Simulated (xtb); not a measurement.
## Frequency calculation, with input and output: C2H9AsOSi (part 1 of 2)

C2H9AsOSi, SMILES OCC[SiH2][AsH2], computed with GFN1-xTB (xtb 6.7.1 later snapshot).

The geometry was optimised with GFN1-xTB.

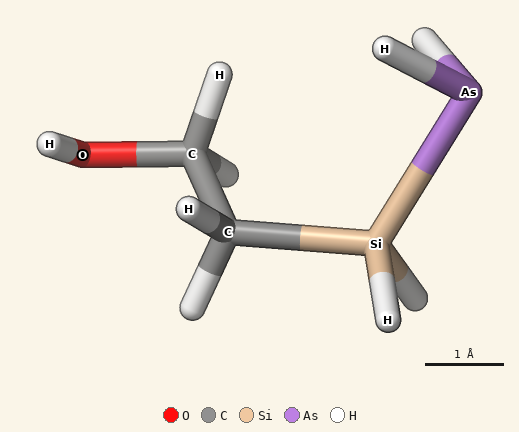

*The input geometry (stick view, seen at a tilt).*

Input file (start.xyz)
```
14
C2H9AsOSi
O     -1.30212    -1.08477     2.08019
C     -0.95647    -0.69615     0.76838
C      0.54893    -0.37284     0.65604
Si     1.16766     0.07224    -1.11003
As     0.07688     1.76556    -2.25014
H     -1.00754    -0.41362     2.70843
H     -1.55352     0.17898     0.45439
H     -1.22051    -1.53811     0.11686
H      1.09081    -1.23807     1.06668
H      0.75464     0.44619     1.36393
H      1.14778    -1.17782    -1.86658
H      2.59124     0.35289    -0.94276
H     -0.08250     2.58197    -1.00876
H     -1.25529     1.12354    -2.03664
```

File .CHRG
```
0
```

File .UHF
```
0
```

File input.inp
```
$hess
   step=0.01
$end
```

Machine: 1 thread of Arm Neoverse V1, 24 GiB of memory available, shared host.

Command:
```bash
xtb start.xyz --gfn 1 --input input.inp --hess > run.log 2> xtb.err
```

Log
```
* xtb version 6.7.1
   ID    Z sym.   atoms
    1    8 O      1
    2    6 C      2, 3
    3   14 Si     4
    4   33 As     5
    5    1 H      6-14

           -------------------------------------------------
          |                Calculation Setup                |
           -------------------------------------------------

          program call               : xtb start.xyz --gfn 1 --input input.inp --hess
          coordinate file            : start.xyz
          omp threads                :                     1

           -------------------------------------------------
          |                 G F N 1 - x T B                 |
           -------------------------------------------------

      * Hamiltonian:
        H0-scaling (s, p, d)           1.850000    2.250000    2.000000
        zeta-weighting                 0.000000
      * Dispersion:
        s8                             2.400000
        a1                             0.630000
        a2                             5.000000
        s9                             0.000000
      * Repulsion:
        kExp                           1.500000
        rExp                           1.000000
      * Coulomb:
        alpha                          2.000000
        third order                    atomic
        anisotropic                    false
      * Halogen bond correction:
        rad-scale                      1.300000
        damping                        0.440000

          ...................................................
          :                      SETUP                      :
          :.................................................:
          :  # basis functions                  50          :
          :  # atomic orbitals                  48          :
          :  # shells                           30          :
          :  # electrons                        32          :
          :  # halogen bonds                     0          :
          :  max. iterations                   250          :
          :  Hamiltonian                  GFN1-xTB          :
          :  restarted?                      false          :
          :  GBSA solvation                  false          :
          :  PC potential                    false          :
          :  electronic temp.          300.0000000     K    :
          :  accuracy                    1.0000000          :
          :  -> integral cutoff          0.2500000E+02      :
          :  -> integral neglect         0.1000000E-07      :
          :  -> SCF convergence          0.1000000E-05 Eh   :
          :  -> wf. convergence          0.2000000E-04 e    :
          :  Broyden damping             0.4000000          :
          :  net charge                          0          :
          :  unpaired electrons                  0          :
          ...................................................

 iter      E             dE          RMSdq      gap      omega  full diag
   1    -18.0304128 -0.180304E+02  0.630E+00    4.79       0.0  T
   2    -18.0303624  0.504256E-04  0.421E+00    4.65       1.0  T
   3    -17.8201955  0.210167E+00  0.342E+00    4.02       1.0  T
   4    -18.1329966 -0.312801E+00  0.382E-01    5.02       1.0  T
   5    -18.1350544 -0.205785E-02  0.488E-02    5.01       1.0  T
   6    -18.1350694 -0.149549E-04  0.251E-02    5.02       1.1  T
   7    -18.1350701 -0.691304E-06  0.129E-02    5.02       2.1  T
   8    -18.1350721 -0.208170E-05  0.157E-03    5.02      17.0  T
   9    -18.1350722 -0.338209E-07  0.449E-04    5.02      59.6  T
  10    -18.1350722 -0.134986E-08  0.600E-05    5.02     445.5  T
  11    -18.1350722 -0.540012E-10  0.157E-05    5.02    1701.8  T

   *** convergence criteria satisfied after 11 iterations ***

         #    Occupation            Energy/Eh            Energy/eV
      -------------------------------------------------------------
         1        2.0000           -0.7685328             -20.9128
       ...           ...                  ...                  ...
        10        2.0000           -0.4928836             -13.4120
        11        2.0000           -0.4780540             -13.0085
        12        2.0000           -0.4640226             -12.6267
        13        2.0000           -0.4619162             -12.5694
        14        2.0000           -0.4565210             -12.4226
        15        2.0000           -0.4399087             -11.9705
        16        2.0000           -0.4032809             -10.9738 (HOMO)
        17                         -0.2189369              -5.9576 (LUMO)
        18                         -0.2104544              -5.7268
        19                         -0.1816318              -4.9425
        20                         -0.1758569              -4.7853
        21                         -0.1489365              -4.0528
       ...                                ...                  ...
        48                          1.5685875              42.6834
      -------------------------------------------------------------
                  HL-Gap            0.1843440 Eh            5.0163 eV
             Fermi-level           -0.3111089 Eh           -8.4657 eV

 SCC (total)                   0 d,  0 h,  0 min,  0.013 sec
 SCC setup                      ...        0 min,  0.000 sec (  0.842%)
 Dispersion                     ...        0 min,  0.000 sec (  0.358%)
 classical contributions        ...        0 min,  0.000 sec (  0.085%)
 integral evaluation            ...        0 min,  0.003 sec ( 21.239%)
 iterations                     ...        0 min,  0.005 sec ( 33.699%)
 molecular gradient             ...        0 min,  0.006 sec ( 42.306%)
 printout                       ...        0 min,  0.000 sec (  1.358%)

         :::::::::::::::::::::::::::::::::::::::::::::::::::::
         ::                     SUMMARY                     ::
         :::::::::::::::::::::::::::::::::::::::::::::::::::::
         :: total energy             -17.996618492301 Eh    ::
         :: gradient norm              0.000050024136 Eh/a0 ::
         :: HOMO-LUMO gap              5.016255577535 eV    ::
         ::.................................................::
         :: SCC energy               -18.135072182170 Eh    ::
         :: -> electrostatic           0.047966280899 Eh    ::
         :: repulsion energy           0.144008800409 Eh    ::
         :: dispersion energy         -0.005555110539 Eh    ::
         :: halogen bond corr.         0.000000000000 Eh    ::
         :: add. restraining           0.000000000000 Eh    ::
         :: total charge               0.000000000000 e     ::
         :::::::::::::::::::::::::::::::::::::::::::::::::::::

           -------------------------------------------------
          |                Numerical Hessian                |
           -------------------------------------------------
step length          :   0.01000
SCC accuracy         :   0.30000
Hessian scale factor :   1.00000
frozen atoms in %    :   0.00000    0
RMS gradient         :   0.00005
estimated CPU  time      0.02 min

writing file <hessian>, containing the non-mass-weighted Hessian matrix in atomic units (Eₕ/Bohr²).

 projected vibrational frequencies (cm⁻¹)
eigval :       -0.00    -0.00     0.00     0.00     0.00     0.00
eigval :       49.01    67.38    92.75   119.08   192.03   284.71
eigval :      343.14   361.77   405.92   529.12   574.07   645.94
eigval :      683.19   721.78   747.64   878.74   888.74  1000.27
eigval :     1032.49  1076.81  1098.18  1194.29  1239.23  1330.00
eigval :     1367.09  1433.53  1478.30  2023.43  2051.20  2138.87
eigval :     2147.36  2906.08  2917.44  2941.88  3008.10  3638.69
           -------------------------------------------------
          |                Property Printout                |
           -------------------------------------------------

    * Orbital Energies and Occupations

         #    Occupation            Energy/Eh            Energy/eV
      -------------------------------------------------------------
         1        2.0000           -0.7685331             -20.9129
       ...           ...                  ...                  ...
         4        2.0000           -0.6353960             -17.2900
         5        2.0000           -0.6035515             -16.4235
         6        2.0000           -0.5896541             -16.0453
         7        2.0000           -0.5612638             -15.2728
         8        2.0000           -0.5461402             -14.8612
         9        2.0000           -0.5126930             -13.9511
        10        2.0000           -0.4928836             -13.4120
        11        2.0000           -0.4780542             -13.0085
        12        2.0000           -0.4640227             -12.6267
        13        2.0000           -0.4619162             -12.5694
        14        2.0000           -0.4565212             -12.4226
        15        2.0000           -0.4399088             -11.9705
        16        2.0000           -0.4032808             -10.9738 (HOMO)
        17                         -0.2189368              -5.9576 (LUMO)
        18                         -0.2104543              -5.7268
        19                         -0.1816318              -4.9425
        20                         -0.1758569              -4.7853
        21                         -0.1489365              -4.0528
        22                         -0.1248258              -3.3967
        23                         -0.1130650              -3.0767
        24                         -0.0926681              -2.5216
        25                         -0.0846925              -2.3046
        26                         -0.0812574              -2.2111
        27                         -0.0676860              -1.8418
       ...                                ...                  ...
        48                          1.5685876              42.6834
      -------------------------------------------------------------
                  HL-Gap            0.1843440 Eh            5.0163 eV
             Fermi-level           -0.3111088 Eh           -8.4657 eV

  Mulliken/CM5 charges         n(s)   n(p)   n(d)
     1     -0.56389 -0.78098   1.690  4.874  0.000
     2      0.21367  0.13243   0.987  2.800  0.000
     3     -0.18247 -0.25148   1.050  3.132  0.000
     4      0.17438 -0.07660   1.317  1.935  0.574
     5      0.05668 -0.04438   1.773  3.133  0.038
     6      0.33302  0.50472   0.667  0.000  0.000
     7      0.00150  0.06307   0.998  0.000  0.000
     8      0.02900  0.09281   0.971  0.000  0.000
     9      0.05920  0.11805   0.941  0.000  0.000
    10      0.04018  0.09866   0.960  0.000  0.000
    11     -0.07594  0.01045   1.076  0.000  0.000
    12     -0.07554  0.01088   1.076  0.000  0.000
    13     -0.00515  0.06085   1.005  0.000  0.000
    14     -0.00466  0.06151   1.005  0.000  0.000

Wiberg/Mayer (AO) data.
largest (>0.10) Wiberg bond orders for each atom

 ---------------------------------------------------------------------------
     #   Z sym  total        # sym  WBO       # sym  WBO       # sym  WBO
```
